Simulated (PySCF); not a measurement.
**C$_{7}$H$_{6}$ClS (SMILES C=C(C)c1[c]cc(Cl)s1) (doublet): density, localisation and related maps**

Input file:

```
{"job": {"kind": "epr", "basis": "pcH-1"}, "charge": 0, "multiplicity": 2}
C     -1.670973    -1.144212     1.042697
C     -1.154575    -0.233736     0.219690
C     -1.997659     0.704382    -0.593680
C      0.267003    -0.064586     0.042367
C      0.959600     0.740032    -0.766065
C      2.352015     0.715901    -0.741468
C      2.771188    -0.201543     0.180046
Cl     4.388735    -0.590556     0.569927
S      1.460338    -1.013101     0.987534
H     -1.045227    -1.802972     1.620698
H     -2.734053    -1.254517     1.161402
H     -3.053624     0.495615    -0.448825
H     -1.795273     1.733398    -0.300272
H     -1.755917     0.607190    -1.650719
H      3.004009     1.316693    -1.345244
```

Command:

```sh
OMP_NUM_THREADS=1 python probes_run.py task.json out
```

Geometry: GFN2-xTB.

Theory: UKS B3LYP, pcH-1 on C Cl H S, non-relativistic, mean-field spin-orbit, GIAO in PySCF 2.14.0, density-fitted response routines.

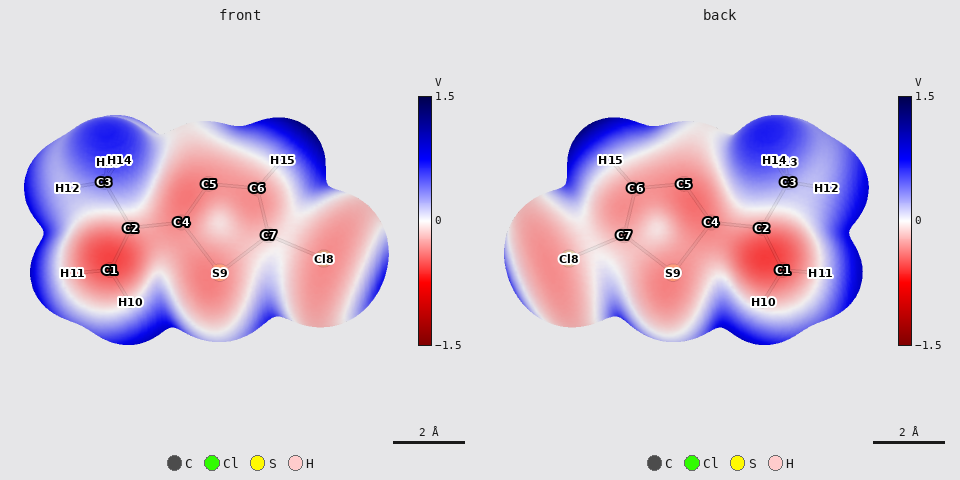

Figure 1. The molecular electrostatic potential painted on the density surface at 0.002 e/bohr³, seen from the front and from behind; red is negative and blue positive.

Where is the surface potential most negative and most positive?

Answer. The most negative region (about −0.6 V, or −14 kcal/mol for a unit charge) lies over the π face of C1 and C2, the most positive (about +1.2 V, or +28 kcal/mol for a unit charge) over H15. Cl8 shows a σ-hole: about +0.7 V, or +16 kcal/mol for a unit charge at the tip opposite its bond, against about −0.2 V on its flanks.

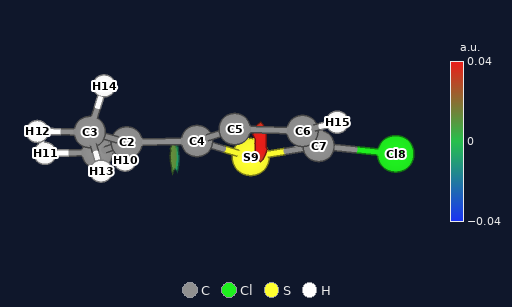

Figure 2. Non-covalent interaction (NCI) plot: the surface where the reduced density gradient is 0.4, for densities under 0.05 a.u., coloured by sign(λ₂)ρ; seen from one side.

What holds or crowds the atoms apart from the covalent bonds?

Answer.
- Near H10, S9 and C1: mostly steric crowding (olive to red)
- Inside the ring or cage of C4, C5, C6, C7 and S9: steric crowding (red)

Run time: the PySCF run behind this (15 atoms in its input) took 2.7 min of wall time on one thread of Arm Neoverse V2, with a peak memory of 1.1 GiB. The host was shared with other jobs.
